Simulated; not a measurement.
# Run report: WH4ClOF, geometry relaxation (part 2 of 2)

Continued. System: WH4ClOF. Method: RKS PBE0/def2-SVP. The input holds or restrains some coordinates. It belongs to a series of runs on one base structure; here: pulled along the bonds that form and break, towards end A.

### Trajectory as extended XYZ, continued
```
8
Properties=species:S:1:pos:R:3:forces:R:3 step=5 energy=-19161.09682
W    -0.0059   -0.1653    0.2891   -0.2950  -0.1799   0.5438
O     0.7018    0.1076    2.0501   -0.7553  -0.1667  -0.8695
H    -0.0619   -0.3370    2.4913    0.4900   0.2706   0.5559
H     1.7141    0.0956    0.0885   -0.7535   0.4694  -0.5534
H     0.0868    1.5561   -0.1019    0.4210  -0.9259  -0.2684
F    -1.8298    0.1260   -0.0217    0.0126   0.5857  -0.0510
Cl    0.0624   -2.3934   -0.1129    0.3712  -0.1245  -0.4585
H     0.2313    0.0590   -1.4454    0.5089   0.0712   1.1011
8
Properties=species:S:1:pos:R:3:forces:R:3 step=6 energy=-19161.77581
W    -0.0857   -0.2329    0.3110    0.4947   0.4663   0.3140
O     0.6729    0.1287    2.0398   -1.2504  -0.6070  -0.1944
H    -0.0273   -0.3120    2.6035    0.9329   0.5795  -0.1405
H     1.5647    0.1821    0.0022   -0.8159   0.0039  -0.0351
H     0.1844    1.4006   -0.1671    0.1055  -0.7013  -0.0542
F    -1.8661    0.2573   -0.0278    0.0797   0.2680   0.0850
Cl    0.1582   -2.4312   -0.2221    0.2284  -0.0013  -0.2612
H     0.2977    0.0560   -1.3023    0.2252  -0.0082   0.2865
8
Properties=species:S:1:pos:R:3:forces:R:3 step=7 energy=-19161.97549
W    -0.1441   -0.2747    0.3243    0.7785   0.2972   0.0061
O     0.6282    0.1550    2.0357   -1.0612  -0.6543   0.1157
H     0.0062   -0.2397    2.7095    0.7513   0.4884  -0.5449
H     1.4599    0.1714   -0.0115   -0.4631  -0.1431   0.1626
H     0.2170    1.2525   -0.2204   -0.0616   0.0496   0.0616
F    -1.8878    0.3739    0.0157    0.1069  -0.0298   0.0890
Cl    0.2697   -2.4193   -0.3811   -0.0302   0.0853   0.0520
H     0.3497    0.0294   -1.2351   -0.0206  -0.0934   0.0579
8
Properties=species:S:1:pos:R:3:forces:R:3 step=8 energy=-19161.99890
W    -0.1425   -0.2789    0.3120    0.7195   0.3003   0.2925
O     0.6173    0.1354    2.0304   -0.5777  -0.3240  -0.1818
H     0.0101   -0.2143    2.7219    0.3519   0.1958  -0.2775
H     1.4641    0.1761   -0.0085   -0.4903  -0.1276   0.1583
H     0.2006    1.2608   -0.2115   -0.0183   0.0135  -0.0190
F    -1.8827    0.3777    0.0295   -0.0234  -0.0035   0.0562
Cl    0.2682   -2.4148   -0.3955   -0.0162  -0.0524  -0.0050
H     0.3637    0.0065   -1.2411    0.0544  -0.0021  -0.0237
8
Properties=species:S:1:pos:R:3:forces:R:3 step=9 energy=-19162.00639
W    -0.1405   -0.2692    0.3002    0.7454   0.1012   0.4796
O     0.6048    0.1278    2.0293   -0.4061  -0.2643  -0.2993
H     0.0083   -0.2179    2.7275    0.2291   0.1376  -0.2425
H     1.4646    0.2027   -0.0007   -0.4502  -0.0854   0.1665
H     0.2046    1.2635   -0.2439   -0.1310   0.0344  -0.0368
F    -1.8946    0.3658    0.0719   -0.0409   0.1131  -0.0029
Cl    0.2475   -2.4116   -0.4041   -0.0254  -0.0381  -0.0043
H     0.4040   -0.0124   -1.2431    0.0790   0.0015  -0.0602
8
Properties=species:S:1:pos:R:3:forces:R:3 step=10 energy=-19162.04281
W    -0.1284   -0.2521    0.2669    0.7051   0.1925   0.5324
O     0.5741    0.0851    2.0285    0.2451  -0.0084  -0.9356
H     0.0069   -0.2293    2.7432   -0.3254  -0.1681   0.1520
H     1.4704    0.2982    0.0255   -0.5647  -0.0103   0.2572
H     0.1503    1.2736   -0.3495   -0.2290  -0.0597  -0.1100
F    -1.9065    0.3708    0.1944    0.1685   0.1068  -0.0034
Cl    0.1824   -2.4153   -0.4261   -0.0841  -0.0100   0.0023
H     0.5496   -0.0825   -1.2458    0.0845  -0.0429   0.1050
8
Properties=species:S:1:pos:R:3:forces:R:3 step=11 energy=-19162.11944
W    -0.1039   -0.2248    0.2337    0.6155   0.3758   0.5991
O     0.5600    0.0216    2.0307    0.4414   0.0868  -1.2906
H    -0.0184   -0.2592    2.7454   -0.4877  -0.2864   0.1799
H     1.4671    0.4461    0.0561   -0.7546  -0.0711   0.3038
H     0.0845    1.2759   -0.4954   -0.2889  -0.2043  -0.1279
F    -1.9061    0.3763    0.3417    0.6915  -0.0273  -0.1228
Cl    0.0908   -2.4164   -0.4405   -0.1687   0.1076   0.0639
H     0.7249   -0.1709   -1.2344   -0.0485   0.0189   0.3946
8
Properties=species:S:1:pos:R:3:forces:R:3 step=12 energy=-19162.23768
W    -0.0607   -0.1965    0.2225    0.4136   0.5527   0.5740
O     0.5867   -0.0419    2.0354    0.1340   0.0981  -1.1099
H    -0.0379   -0.3418    2.7130   -0.1909  -0.1930  -0.0834
H     1.4410    0.6343    0.0995   -0.8125  -0.2915   0.2173
H    -0.0021    1.2546   -0.6567   -0.1486  -0.4135   0.0895
F    -1.8687    0.3882    0.4236    0.9252  -0.1687  -0.2673
Cl   -0.0373   -2.4219   -0.4042   -0.1094   0.3756   0.0942
H     0.8779   -0.2265   -1.1960   -0.2113   0.0401   0.4856
8
Properties=species:S:1:pos:R:3:forces:R:3 step=13 energy=-19162.37266
W    -0.0640   -0.1670    0.2500    0.8776   0.6248   0.2002
O     0.6319   -0.0508    2.0337   -0.1554   0.0717  -0.6037
H     0.0348   -0.5096    2.6502    0.0353  -0.0540   0.0118
H     1.3330    0.8008    0.1243   -0.4798  -0.4305   0.2456
H    -0.0222    1.1778   -0.7499   -0.0940  -0.1400   0.0341
F    -1.8354    0.4446    0.3408   -0.0441  -0.0211  -0.0184
Cl   -0.1128   -2.3825   -0.3153   -0.0597  -0.0653  -0.0106
H     0.9334   -0.2647   -1.0966   -0.0800   0.0145   0.1411
8
Properties=species:S:1:pos:R:3:forces:R:3 step=14 energy=-19162.37904
W    -0.0599   -0.1438    0.2496    0.4314   0.2728   0.6084
O     0.6227   -0.0310    2.0423   -0.1100   0.0010  -0.6692
H     0.0856   -0.5809    2.6405    0.0047   0.0500  -0.0321
H     1.3315    0.8311    0.1415   -0.4814  -0.3529   0.1841
H    -0.0388    1.1587   -0.7884    0.0166   0.0308  -0.0111
F    -1.8420    0.4480    0.3041    0.0623  -0.0230  -0.0127
Cl   -0.1521   -2.3706   -0.2838    0.0183   0.0482  -0.0151
H     0.9518   -0.2629   -1.0685    0.0582  -0.0268  -0.0522
8
Properties=species:S:1:pos:R:3:forces:R:3 step=15 energy=-19162.38024
W    -0.0619   -0.1478    0.2522    0.6337   0.3112   0.4801
O     0.6326   -0.0375    2.0404   -0.1412   0.0494  -0.6798
H     0.0797   -0.5595    2.6474   -0.0044  -0.0050   0.0037
H     1.3295    0.8274    0.1372   -0.4814  -0.3715   0.2016
H    -0.0397    1.1628   -0.7786    0.0024  -0.0025  -0.0107
F    -1.8435    0.4390    0.3033   -0.0051   0.0081   0.0059
Cl   -0.1552   -2.3684   -0.2991    0.0072   0.0092  -0.0029
H     0.9572   -0.2674   -1.0656   -0.0112   0.0010   0.0021
```

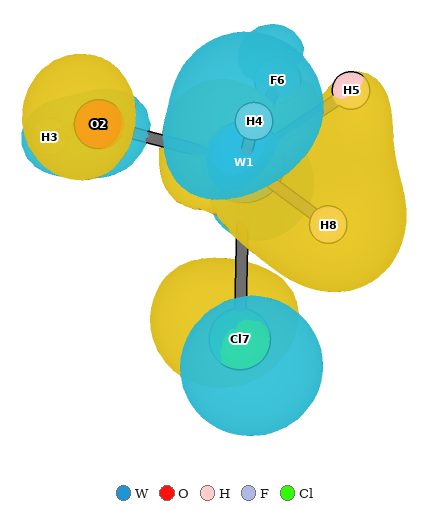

*The HOMO at ±0.1 Å⁻³ᐟ² (yellow and cyan are the two phases), seen at a tilt.*

It lies mainly on W1 (35 %), Cl7 (20 %), H4 (20 %), O2 (10 %) and H8 (10 %). Its energy is −8.21 eV.

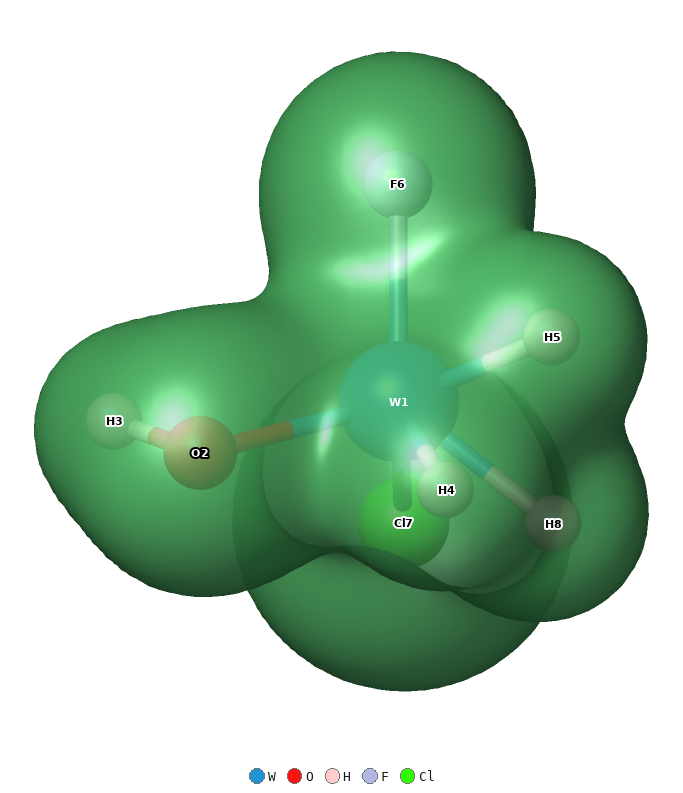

*Isosurface of the total electron density at 0.1 e/Å³ (green), seen from the side.*

At this value the surface is in one piece. On the grid the lowest density along these lines, outside the cores, is 0.97 e/Å³ (W–F, 1.88 Å), 1 e/Å³ (W–O, 1.92 Å), 0.69 e/Å³ (W–Cl, 2.29 Å) and 2.3 e/Å³ (O–H, 0.97 Å).

The run was set up as follows.

### The input
```yaml
crystal:
  periodic: [false, false, false]
  atoms:
    - { symbol: W, position_ang: [0.0, 0.0, 0.0] }
    - { symbol: O, position_ang: [0.9539, 0.0, 1.9156] }
    - { symbol: H, position_ang: [0.0444, -0.2814, 2.2528] }
    - { symbol: H, position_ang: [1.7505, 0.0, 0.7888] }
    - { symbol: H, position_ang: [0.0, 1.72, 0.0] }
    - { symbol: F, position_ang: [-1.85, 0.0, 0.0] }
    - { symbol: Cl, position_ang: [0.0, -2.39, 0.0] }
    - { symbol: H, position_ang: [0.0, 0.0, -1.72] }
basis:
  gaussian: { orbitals: def2-SVP }
hamiltonian:
  xc: pbe0
relax:
  f_tol: 0.15
  max_steps: 25
  restrain:
    - { distance: [1, 3], at: 2.21, k: 30.0 }
    - { distance: [0, 1], at: 1.94, k: 30.0 }
    - { distance: [0, 3], at: 1.72, k: 30.0 }
output:
  orbitals: {}
```

Run as:
```bash
dft run input.yaml --threads 2 --pin off --max-ram 3072MiB --backend cpu --events-out ev --progress --plain --runs-dir out
```

### Key numbers

| quantity | value |
| --- | --- |
| outcome | converged under the restraints of the input |
| total energy | −19162.3803 eV |
| mean-field energy | −19162.3803 eV |
| largest force (length of the vector) at the end, held atoms and coordinates included | 0.854 eV/Å |
| hardware | 2 threads of Arm Neoverse V2, 24 GiB of memory available, shared host |
| wall time | 48 s (CPU time 94 s) |
| peak memory | 0.21 GiB |
